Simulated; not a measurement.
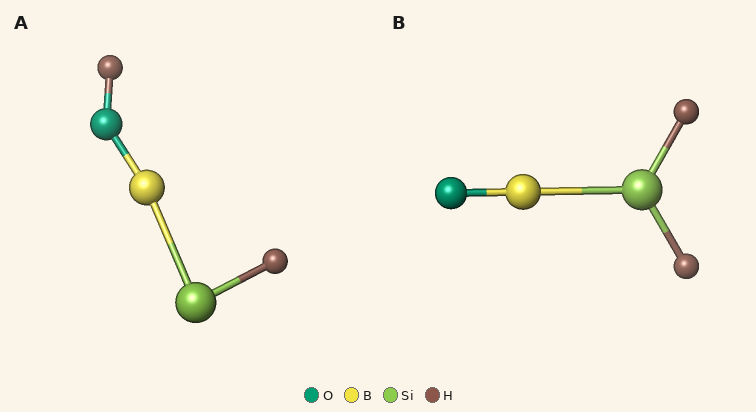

2 stationary structures of one formula. The species has charge +1 and is a spin singlet. Geometries: PBE0-D4/def2-TZVP. Electronic energies: PBE0-D4/def2-TZVPP, without zero-point energy. No frequency run is at hand to confirm each as a minimum.

### Which is lowest in energy, and by how much?

A is lowest; B lies 0.081 eV above it.

Give E(B) − E(A) in eV at these levels too: B3LYP-D4/def2-TZVPP; r2SCAN-D4/def2-TZVPP; ωB97M-V/def2-TZVPP; PBE-D4/def2-TZVPP; RHF-CCSD(T) (frozen core)/def2-TZVPP; PBE0-D4/def2-TZVP; PBE0-D4/def2-TZVPP.

| level | E(B) − E(A) (eV) |
| --- | --- |
| B3LYP-D4/def2-TZVPP | +0.013 |
| r2SCAN-D4/def2-TZVPP | −0.070 |
| ωB97M-V/def2-TZVPP | +0.177 |
| PBE-D4/def2-TZVPP | −0.027 |
| RHF-CCSD(T) (frozen core)/def2-TZVPP | −0.033 |
| PBE0-D4/def2-TZVP | +0.047 |
| PBE0-D4/def2-TZVPP | +0.081 |

Time and hardware: 14 timed runs behind this (inputs of 5 atoms) took 0.95 to 18 s of wall time each (median 2.1 s), on 2 threads of Arm Neoverse V2. The hosts were shared, so the times are rough. The program was a development build.
